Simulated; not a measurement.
## Phonons of W-Au-W stack of (100) layers

The plan: relax W-Au-W stack of (100) layers, check its phonons, and, if the lattice is stable, compute its Eliashberg function and ρ(T).

Method: DFT PBEsol, scalar-relativistic, plane waves, PAW.

### 1. The structure

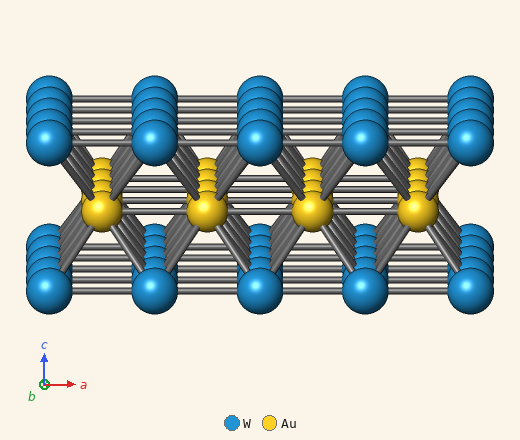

The starting structure, seen nearly edge on (tungsten blue, gold yellow). 4×4×1 cells are drawn. Some periodic images of atoms are drawn too.

The cell holds 3 atoms: 2 W and 1 Au. Its edges and angles: a = 2.885 Å, b = 2.885 Å, c = 15.080 Å, α = 90.0°, β = 90.0°, γ = 90.0°. Vacuum lies along c.

### 2. Relaxing cell and atoms

Lattice constant and positions set the bands and the force constants, so the cell is relaxed first.

Contents of input.yaml:

```yaml
crystal:
  lattice:
    - [2.885, 0.0, 0.0]
    - [0.0, 2.885, 0.0]
    - [0.0, 0.0, 15.08]
  atoms:
    - { symbol: W, position: [0.0, 0.0, 0.36472149] }
    - { symbol: Au, position: [0.5, 0.5, 0.5] }
    - { symbol: W, position: [0.0, 0.0, 0.63527851] }
  periodic: [true, true, false]
kpoints:
  mp_grid: { grid: [10, 10, 1] }
hamiltonian:
  xc: pbesol
scf:
  occupations: { method: gaussian, width: 0.1 }
output:
  forces: true
  stress: true
  eigenvalues: true
  write_density: true
  write_potential: true
  elf: true
  volumetric_format: npy
relax:
  adjacent_minimum: "off"
  f_tol: 0.005
  max_steps: 80
  cell: { stress_2d_tol: 0.02 }
```

The run is started by

```bash
dft run input.yaml --threads 4 --pin off --max-ram 16384MiB --backend cpu --events-out ev --progress --plain --runs-dir out
```

Numbers of over 12 decimals in the logs are rounded to 6 here.

Output:

```text
Warning: crystal.periodic: the lattice vector that does not repeat stood 0.000° off the slab's normal, 15.080 Å along it as the deck builds it. The run solves the slab on a vector along the normal, 31.960 Å long, with every atom where it was (on the deck's vector they left 11.00 Å outside them, and the widest stretch free of ions among them is 2.04 Å). A fractional position that the run reports is one of the run's ce [...]
crystal.periodic: the lattice vector that does not repeat stood 0.000° off the slab's normal, 15.080 Å along it as the deck builds it. The run solves the slab on a vector along the normal, 31.960 Å long, with every atom where it was (on the deck's vector they left 11.00 Å outside them, and the widest stretch free of ions among them is 2.04 Å). A fractional position that the run reports is one of the run's cell, which [...]
Engine: dft, aarch64-unknown-linux-gnu
Pseudopotentials: kind: paw
Pseudopotential: W, paw, valence charge 14, recommended cutoff 420 eV (normal), W.paw
Pseudopotential: Au, paw, valence charge 19, recommended cutoff 420 eV (normal), Au.paw
Functional definition: PBEsol
  exchange = pbesol_x
  correlation = pbesol_c
Crystal: 3 atoms, lattice volume = 266.010 Å³
Basis set: ecut = 420 eV, 5175 PW (Γ), exchange–correlation on 40×40×432 points (8 copies of the dense FFT grid, shifted against one another)
Bands: 29, of which v1, the nominal top of the filled ones, is band 24 counted from 1 (23 counted from 0)
Symmetry: 16 space group operations
Space group: P4/mmm (ITA 123), of the structure as read, at distance tolerance 6.4e-5 Å
k-points: 21 of 100
Non-local potential: W, projectors of the file, l = 0: 3, l = 1: 2, l = 2: 2, l = 3: 1
Non-local potential: Au, projectors of the file, l = 0: 3, l = 1: 2, l = 2: 2, l = 3: 1
PAW form: soft (Blöchl's): semilocal exchange-correlation on the pseudo side does not see the compensation charge
PAW frozen core: W, regenerated for the run's functional, and the local potential with it (the file was generated under x = pbe(κ = 0.804, μ = 0.219515), c = pbe(β = 0.066725))
PAW frozen core: Au, regenerated for the run's functional, and the local potential with it (the file was generated under x = pbe(κ = 0.804, μ = 0.219515), c = pbe(β = 0.066725))
PAW one-centre angular grid: W, 590 points (default); XC on 64 Gauss nodes
PAW one-centre angular grid: Au, 590 points (default); XC on 64 Gauss nodes
Initial density: superposition of atomic densities (neutral atoms: chi_scale 0, normalization atom), corrected by the library's trained network
Initial wavefunctions: pseudopotential atomic-orbital guess
Functional: x = pbesol(κ = 0.804, μ = 0.123457), c = pbesol(β = 0.046)
SCF iter   1: F=—  HF=-33514.358730 eV  |F-HF|=—  |Δ(HF+E_count)|=         —  Δρ=3.78e-3  dr2=1.48e-1  ethr=1.77e-3  ⟨swp⟩=12.6  Hψ=4431  notcnv=0
preconditioner: auto → LDOS  [insulator: Δε(μ)=0.162 eV  Ē_g=5.118 eV  σ=0.100 eV  W_gap=0.72  n_scr=20 (ndim 8)  ℏωp=10.9 eV  f_vac=0.729  D(μ)=1.71/eV (n_scr^D=10)  ε∞_Penn≈5.6  β→1.0]
SCF iter   2: F=—  HF=-33514.358014 eV  |F-HF|=—  |Δ(HF+E_count)|=   7.16e-4  Δρ=2.49e-3  dr2=8.74e-2  ethr=3.15e-4  ⟨swp⟩=3.2  Hψ=1504  notcnv=0  defer=12
SCF iter   3: F=—  HF=-33514.345614 eV  |F-HF|=—  |Δ(HF+E_count)|=   1.24e-2  Δρ=4.23e-4  dr2=1.73e-3  ethr=1.86e-4  ⟨swp⟩=2.6  Hψ=1031  notcnv=0  defer=12
SCF iter   4: F=—  HF=-33514.345566 eV  |F-HF|=—  |Δ(HF+E_count)|=   4.78e-5  Δρ=9.12e-5  dr2=1.72e-5  ethr=3.69e-6  ⟨swp⟩=3.8  Hψ=1356  notcnv=0  defer=12
SCF iter   5: F=—  HF=-33514.345489 eV  |F-HF|=—  |Δ(HF+E_count)|=   7.70e-5  Δρ=2.72e-5  dr2=2.89e-6  ethr=3.65e-8  ⟨swp⟩=4.1  Hψ=1559  notcnv=0  defer=7
iter 6 did not close the SCF: its close was put off until two iterations running show no level that it waits for move by more than its bar (scf_convergence_deferred on its scf_iter line)
SCF iter   6: F=-33514.345491 eV  HF=-33514.345491 eV  |F-HF|=2.25e-7  |Δ(HF+E_count)|=   1.67e-6  Δρ=4.78e-6  dr2=6.94e-8  ethr=2.13e-10  ⟨swp⟩=24.3  Hψ=8225  notcnv=0
iter 7 did not close the SCF: its close was put off until two iterations running show no level that it waits for move by more than its bar (scf_convergence_deferred on its scf_iter line)
SCF iter   7: F=-33514.345491 eV  HF=-33514.345491 eV  |F-HF|=6.83e-9  |Δ(HF+E_count)|=   2.33e-7  Δρ=1.19e-6  dr2=3.56e-9  ethr=1.48e-10  ⟨swp⟩=12.6  Hψ=5517  notcnv=0
SCF iter   8: F=-33514.345491 eV  HF=-33514.345491 eV  |F-HF|=1.75e-9  |Δ(HF+E_count)|=   6.34e-9  Δρ=4.26e-7  dr2=3.38e-10  ethr=7.58e-12  ⟨swp⟩=11.6  Hψ=5123  notcnv=0
SCF 1 converged in 8 iterations: F = -33514.345491 eV  dr2 = 3.38e-10
  greatest PAW one-centre occupation: 1.001 electrons in one spin orbital (limit 2), on the Au atom at site 1 (counted from 0), in its partial waves of l = 0
relax step   1: F+E_penalty+E_count = -33514.34549098 eV  Δ(F+E_penalty+E_count) = +0.000e0 eV  max|allowed force component| = 5.213e-1 eV/Å  Δτ_max = 0.0000 Å  P = -23.202 N/m  Ω = 266.010 Å³  fix = [c, alpha, beta]  reactions: c +0.000 N/m  (8 SCF iters, dr2 threshold 1.00e-7 eV, accepted)
Crystal: 3 atoms, lattice volume = 240.708 Å³
Basis set: ecut = 420 eV, 4815 PW (Γ), exchange–correlation on 40×40×432 points (8 copies of the dense FFT grid, shifted against one another)
Initial density: handed on by an earlier stage of this run
Initial wavefunctions: those handed on with the density
iter 1 solved again at ethr=9.54e-4 eV; its pass at ethr=3.10e-3 eV (dr2=4.48e-1 eV) is discarded
SCF iter   1: F=—  HF=-33515.210276 eV  |F-HF|=—  |Δ(HF+E_count)|=         —  Δρ=8.62e-3  dr2=4.48e-1  ethr=9.54e-4  ⟨swp⟩=1.8  Hψ=5075  notcnv=0
preconditioner: auto → LDOS  [metal: Δε(μ)=0.004 eV  Ē_g=5.706 eV  σ=0.100 eV  W_gap=0.03  n_scr=20 (ndim 8)  ℏωp=11.5 eV  f_vac=0.733  D(μ)=3.78/eV (n_scr^D=16)  β→1.0]
SCF iter   2: F=—  HF=-33515.145712 eV  |F-HF|=—  |Δ(HF+E_count)|=   6.46e-2  Δρ=4.10e-3  dr2=1.27e-1  ethr=9.52e-4  ⟨swp⟩=2.9  Hψ=1076  notcnv=0
SCF iter   3: F=—  HF=-33515.139137 eV  |F-HF|=—  |Δ(HF+E_count)|=   6.58e-3  Δρ=2.39e-3  dr2=2.38e-2  ethr=2.70e-4  ⟨swp⟩=2.9  Hψ=1193  notcnv=0  defer=13
SCF iter   4: F=—  HF=-33515.134019 eV  |F-HF|=—  |Δ(HF+E_count)|=   5.12e-3  Δρ=4.53e-4  dr2=1.75e-3  ethr=5.07e-5  ⟨swp⟩=3.3  Hψ=1303  notcnv=0  defer=13
SCF iter   5: F=—  HF=-33515.133958 eV  |F-HF|=—  |Δ(HF+E_count)|=   6.16e-5  Δρ=9.25e-5  dr2=2.02e-5  ethr=3.72e-6  ⟨swp⟩=3.4  Hψ=1261  notcnv=0  defer=13
SCF iter   6: F=—  HF=-33515.133962 eV  |F-HF|=—  |Δ(HF+E_count)|=   4.42e-6  Δρ=2.41e-5  dr2=7.92e-7  ethr=4.29e-8  ⟨swp⟩=4.4  Hψ=1557  notcnv=0  defer=12
[...]
SCF iter   7: F=-33515.625502 eV  HF=-33515.625502 eV  |F-HF|=2.42e-7  |Δ(HF+E_count)|=   5.99e-6  Δρ=1.08e-5  dr2=1.52e-7  ethr=6.38e-10  ⟨swp⟩=30.6  Hψ=8559  notcnv=0
iter 8 did not close the SCF: its close was put off until two iterations running show no level that it waits for move by more than its bar (scf_convergence_deferred on its scf_iter line)
SCF iter   8: F=-33515.625502 eV  HF=-33515.625502 eV  |F-HF|=5.65e-8  |Δ(HF+E_count)|=   2.43e-7  Δρ=2.66e-6  dr2=1.14e-8  ethr=3.23e-10  ⟨swp⟩=15.4  Hψ=6734  notcnv=0
SCF iter   9: F=-33515.625502 eV  HF=-33515.625502 eV  |F-HF|=6.58e-9  |Δ(HF+E_count)|=   5.50e-8  Δρ=6.34e-7  dr2=5.87e-10  ethr=2.42e-11  ⟨swp⟩=13.4  Hψ=5686  notcnv=0
SCF 3 converged in 9 iterations: F = -33515.625502 eV  dr2 = 5.87e-10
relax step   3: F+E_penalty+E_count = -33515.62550243 eV  Δ(F+E_penalty+E_count) = -4.915e-1 eV  max|allowed force component| = 7.061e-1 eV/Å  Δτ_max = 0.1862 Å  P = +4.132 N/m  Ω = 216.661 Å³  energy of the carried Pulay correction = +2.725e-3 eV  fix = [c, alpha, beta]  reactions: c +0.000 N/m  (9 SCF iters, dr2 threshold 3.00e-7 eV, accepted)
[...]
relax step   4: F+E_penalty+E_count = -33515.68813588 eV  Δ(F+E_penalty+E_count) = -6.263e-2 eV  max|allowed force component| = 6.839e-2 eV/Å  Δτ_max = 0.0833 Å  P = +0.351 N/m  Ω = 216.612 Å³  energy of the carried Pulay correction = +2.728e-3 eV  fix = [c, alpha, beta]  reactions: c +0.000 N/m  (6 SCF iters, dr2 threshold 3.00e-7 eV, accepted)
[...]
relax step   5: F+E_penalty+E_count = -33515.68881306 eV  Δ(F+E_penalty+E_count) = -6.772e-4 eV  max|allowed force component| = 6.920e-3 eV/Å  Δτ_max = 0.0094 Å  P = +0.094 N/m  Ω = 216.522 Å³  energy of the carried Pulay correction = +2.734e-3 eV  fix = [c, alpha, beta]  reactions: c +0.000 N/m  (5 SCF iters, dr2 threshold 2.92e-7 eV, accepted)
[...]
relax step   6: F+E_penalty+E_count = -33515.68881721 eV  Δ(F+E_penalty+E_count) = -4.152e-6 eV  max|allowed force component| = 9.776e-4 eV/Å  Δτ_max = 0.0007 Å  P = -0.033 N/m  Ω = 216.605 Å³  energy of the carried Pulay correction = +2.728e-3 eV  fix = [c, alpha, beta]  reactions: c +0.000 N/m  (5 SCF iters, dr2 threshold 1.12e-8 eV, accepted)
[...]
relax step   7: F+E_penalty+E_count = -33515.68881972 eV  Δ(F+E_penalty+E_count) = -2.505e-6 eV  max|allowed force component| = 5.091e-5 eV/Å  Δτ_max = 0.0000 Å  P = -0.000 N/m  Ω = 216.578 Å³  energy of the carried Pulay correction = +2.730e-3 eV  fix = [c, alpha, beta]  reactions: c +0.000 N/m  (4 SCF iters, dr2 threshold 1.36e-9 eV, accepted)
Basis set: ecut = 420 eV, 4255 PW (Γ), exchange–correlation on 36×36×432 points (8 copies of the dense FFT grid, shifted against one another)
Initial wavefunctions: pseudopotential atomic-orbital guess (no wavefunctions were taken with the density)
iter 1 solved again at ethr=2.22e-7 eV; its pass at ethr=3.10e-3 eV (dr2=1.04e-4 eV) is discarded
SCF iter   1: F=—  HF=-33515.686390 eV  |F-HF|=—  |Δ(HF+E_count)|=         —  Δρ=1.89e-4  dr2=1.06e-5  ethr=2.22e-7  ⟨swp⟩=7.4  Hψ=7808  notcnv=0
SCF iter   2: F=—  HF=-33515.686345 eV  |F-HF|=—  |Δ(HF+E_count)|=   4.47e-5  Δρ=2.87e-5  dr2=1.05e-6  ethr=2.25e-8  ⟨swp⟩=3.0  Hψ=1337  notcnv=0
SCF iter   3: F=—  HF=-33515.686532 eV  |F-HF|=—  |Δ(HF+E_count)|=   1.86e-4  Δρ=1.34e-5  dr2=4.62e-7  ethr=2.23e-9  ⟨swp⟩=4.0  Hψ=1599  notcnv=0
SCF iter   4: F=—  HF=-33515.686531 eV  |F-HF|=—  |Δ(HF+E_count)|=   4.96e-8  Δρ=3.92e-6  dr2=2.72e-8  ethr=9.84e-10  ⟨swp⟩=3.9  Hψ=1434  notcnv=0
SCF iter   5: F=—  HF=-33515.686531 eV  |F-HF|=—  |Δ(HF+E_count)|=   7.46e-9  Δρ=5.31e-7  dr2=9.64e-10  ethr=5.79e-11  ⟨swp⟩=3.4  Hψ=1387  notcnv=0
SCF iter   6: F=—  HF=-33515.686531 eV  |F-HF|=—  |Δ(HF+E_count)|=   4.51e-9  Δρ=1.58e-7  dr2=6.61e-11  ethr=2.05e-12  ⟨swp⟩=4.6  Hψ=1565  notcnv=0
SCF iter   7: F=—  HF=-33515.686531 eV  |F-HF|=—  |Δ(HF+E_count)|=  7.28e-10  Δρ=3.97e-8  dr2=4.75e-12  ethr=1.00e-12  ⟨swp⟩=1.8  Hψ=751  notcnv=0
SCF iter   8: F=—  HF=-33515.686531 eV  |F-HF|=—  |Δ(HF+E_count)|=  2.04e-10  Δρ=3.67e-8  dr2=2.67e-12  ethr=1.00e-12  ⟨swp⟩=16.3  Hψ=4954  notcnv=0
SCF iter   9: F=-33515.686531 eV  HF=-33515.686531 eV  |F-HF|=3.64e-11  |Δ(HF+E_count)|=  1.46e-11  Δρ=1.50e-8  dr2=4.40e-13  ethr=1.00e-12  ⟨swp⟩=8.2  Hψ=3065  notcnv=0
SCF 8 converged in 9 iterations: F = -33515.686531 eV  dr2 = 4.40e-13
relax step   8: F+E_penalty+E_count = -33515.68653147 eV  Δ(F+E_penalty+E_count) = +2.288e-3 eV  max|allowed force component| = 2.796e-4 eV/Å  Δτ_max = 0.0000 Å  P = -0.010 N/m  Ω = 216.578 Å³  fix = [c, alpha, beta]  reactions: c +0.000 N/m  stress off target by 1.01e-2 N/m on what of the cell is left free  SCF on the basis re-selected at this cell (its energy is not comparable with the rows above)  (9 SCF iters)
basis re-selected at this cell: Δ(F+E_penalty+E_count) = +2.288e-3 eV, ΔP = -0.010 N/m vs the last step (what re-selecting the basis moved, of the pressure what is left beyond the Pulay correction that the steps carried, after the strain that the cell walked since its last selection, with what the two solves' SCF thresholds leave and, on support functions, any second-order correction that the steps lacked; it is no measure of the basis error at this ecutwfc). The dense FFT grid was sized anew with the basis: this SCF ran on 18×18×216 points, the steps before it on 20×20×216, so part of this shift can come from that change (see relax.cell in the input reference). [rest of the remark cut]
SCF converged after 9 iterations
Free energy (F): -33515.686531 eV
Harris-Foulkes:  -33515.686531 eV  (|F-HF|=3.64e-11)
Internal energy: -33515.676077 eV  (E = F + TS)
E sigma→0 (E₀):  -33515.681304 eV
Entropy (-TS):   -0.010454 eV (-3.485 meV/atom)
Fermi energy:    -5.540841 eV
--- Per-component energies (eV) ---
  E_band       = -1665.782315
  E_kinetic    = 1502.548049
  E_local      = -177411.688376  (includes V_loc(G=0)·N_el)
  E_nonlocal   = 86.141504
  E_hartree    = 87761.213791
  E_xc         = -754.317735
  E_vxc        = -748.526371  (∫ρ·V_xc dr)
  E_paw        = -26437.388723  (= ΣΔE_a)
  E_vpaw       = -616.686094  (= ΣTr[D̂ρ^β])
  E_aug_tail   = 0.001301  (compensation charges beyond the density's cutoff)
  E_ewald      = 81737.061048
  E_core_change = 0.753063  (= ΣΔE_core)
  E_smearing   = -0.010454  (= −TS)
  E_closure    = -0.000000  (closes the sum)
  Σ components = -33515.686531   (vs F -33515.686531, Δ=0.00e0)
--- Forces (eV/Å), atoms counted from 1 ---
  atom   1  W      0.00000000     0.00000000    -0.00027956
  atom   2  Au     0.00000000     0.00000000     0.00000000
  atom   3  W      0.00000000     0.00000000     0.00027956
  max |Σ_I F_I| component: 1.12e-24 eV/Å
--- 2D stress c σ (N/m, compression-positive) ---
       -0.010110      -0.000000       0.000000
       -0.000000      -0.010110      -0.000000
        0.000000       0.000000       0.000000
  P = ½ c Tr σ = -0.0101 N/m
--- Band table (eV; the first three rows and the last of 21) ---
  k-point 0: bands = [... 20 lower, -9.2612, -8.1817, -7.6700, -6.3070, -5.4610, -2.8783, -2.8783, -2.3460, ... 1 higher]
  k-point 1: bands = [... 20 lower, -8.8752, -8.4080, -7.2642, -6.3365, -5.8247, -3.0730, -2.7786, -2.3230, ... 1 higher]
  k-point 2: bands = [... 20 lower, -8.3289, -7.6924, -6.8973, -6.3767, -6.1668, -3.2682, -2.5450, -2.2771, ... 1 higher]
  k-point 20: bands = [... 20 lower, -6.6398, -5.8862, -5.8862, -4.2625, -3.3416, -0.8904, -0.8904, 1.9804, ... 1 higher]
--- Relaxed structure (7 steps of the walk, 7 accepted, 1 SCFs on fresh bases) ---
  F+E_penalty+E_count = -33515.68653147 eV   max|allowed force component| = 2.796e-4 eV/Å   (the final SCF, on the basis selected at the relaxed cell)
  cell:  # Å, volume = 216.5780 Å³
    - [2.603178, 0, 0.0]
    - [0, 2.603178, 0.0]
    - [0.0, 0.0, 31.9599997232]
  atoms:
    - { symbol: W, position: [0, 0, 0.165110] }
    - { symbol: Au, position: [0.5, 0.5, 0.235920] }
    - { symbol: W, position: [0, 0, 0.306730] }
```

The job ended after 34 s (4 threads of Arm Neoverse V1, shared host; peak memory 0.63 GiB; 2.1 min of CPU time).

Relaxation path:

```
step  energy less that of the first step (eV)  largest force component (eV/Å)  volume (Å³)
   1                                   0.0000                          0.5213       266.01
   2                                  -0.7885                          1.1433       240.71
   3                                  -1.2800                          0.7061       216.66
   4                                  -1.3426                          0.0684       216.61
   5                                  -1.3433                          0.0069       216.52
   6                                  -1.3433                          0.0010       216.60
   7                                  -1.3433                          0.0001       216.58
  8*                                  -1.3410                          0.0003       216.58
```

Relaxation steps marked * repeat the geometry before them on a plane-wave basis chosen anew for their cell, so energy and pressure can jump there.

The run keeps the 16 symmetry operations that it works with, so distortions that break them were not tested.

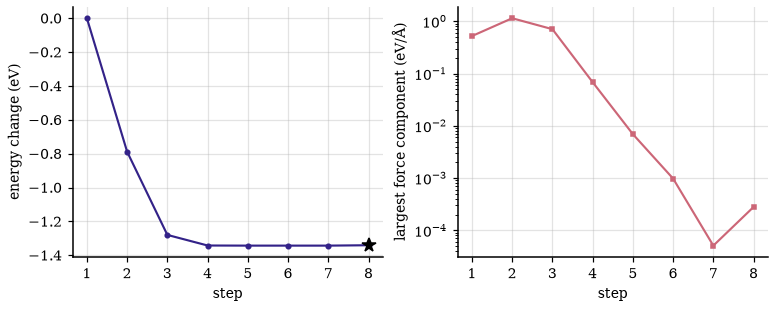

Energy and largest force along the relaxation. Stars mark steps on a basis chosen anew.

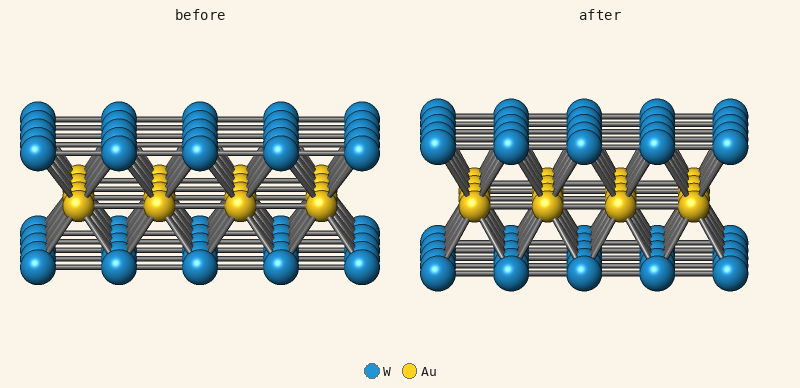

The structure before and after the relaxation, drawn at the same scale.

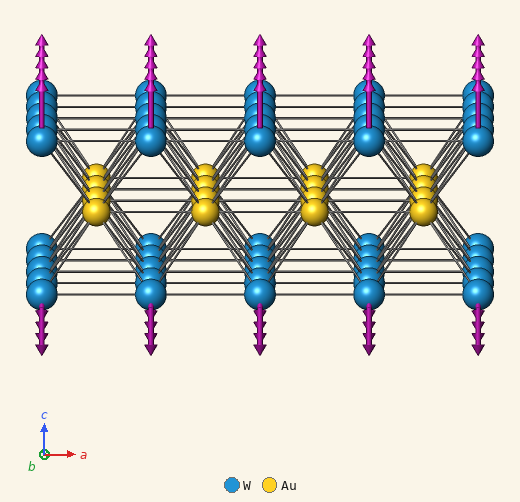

Displacements in the relaxation, exaggerated, measured against the changing cell; the longest in the cell stands for 0.22 Å. 4×4×1 cells are drawn. Some periodic images of atoms are drawn too.

```
cell as run  before  after  change
      a (Å)   2.885  2.603  -9.8 %
      b (Å)   2.885  2.603  -9.8 %
```

The atoms that moved most (Å, along periodic axes as changes of fractional coordinates times the final cell, across vacuum about the mean position):

```
atom     dx     dy      dz  length
  W1  0.000  0.000  -0.223   0.223
  W3  0.000  0.000   0.223   0.223
```

Final coordinates:

```xyz
3
Lattice="2.6032 0.0000 0.0000 0.0000 2.6032 0.0000 0.0000 0.0000 31.9600" Properties=species:S:1:pos:R:3
W     0.0000    0.0000    5.2769
Au    1.3016    1.3016    7.5400
W     0.0000    0.0000    9.8031
```

This step gave:

```
metallic on mesh  : yes
gap on the k-mesh : 0 eV
```

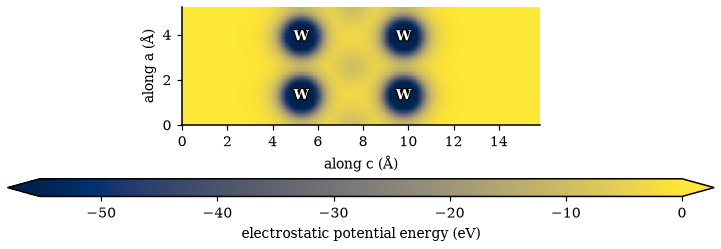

Electrostatic potential energy in the ca plane at fractional y = 1.000, with atoms of W within 0.2 Å of it. With pseudopotentials it is smooth inside the atoms' cores, unlike the true potential. The map starts off the cell's origin, so that atoms lie inside it. The far vacuum is left out of the map.

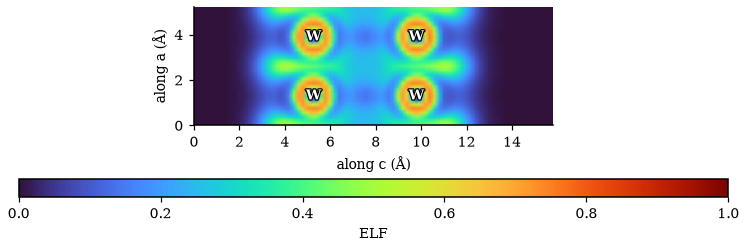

ELF in the ca plane at fractional y = 1.000, with atoms of W within 0.2 Å of it. It is the smooth field of the valence electrons, not physical close to the nuclei. The map starts off the cell's origin, so that atoms lie inside it. The far vacuum is left out of the map.

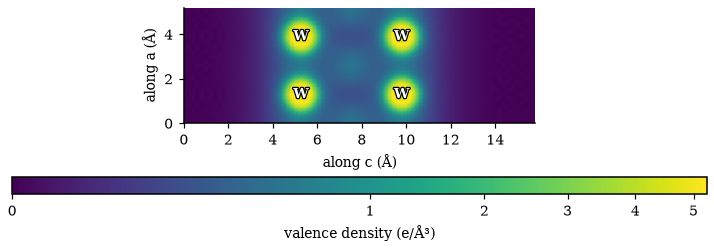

Valence density in the ca plane at fractional y = 1.000, with atoms of W within 0.2 Å of it. It is the smooth field of the valence electrons, not physical close to the nuclei. The map starts off the cell's origin, so that atoms lie inside it. The colour scale is stretched toward low values. The far vacuum is left out of the map.

The relaxation ends with a largest force component of 2.8e-4 eV/Å.

[end of part 1 of 3]

[Logs are printed without paths, hosts, clocks, repeated set-up lines and the standing remarks that a program may print on its own settings, such as how far it seeks lower states.]

[Hosts, paths, dates, database ids (printed as entryN), source tags and the programs' standing remarks are cut or masked in the printed files.]
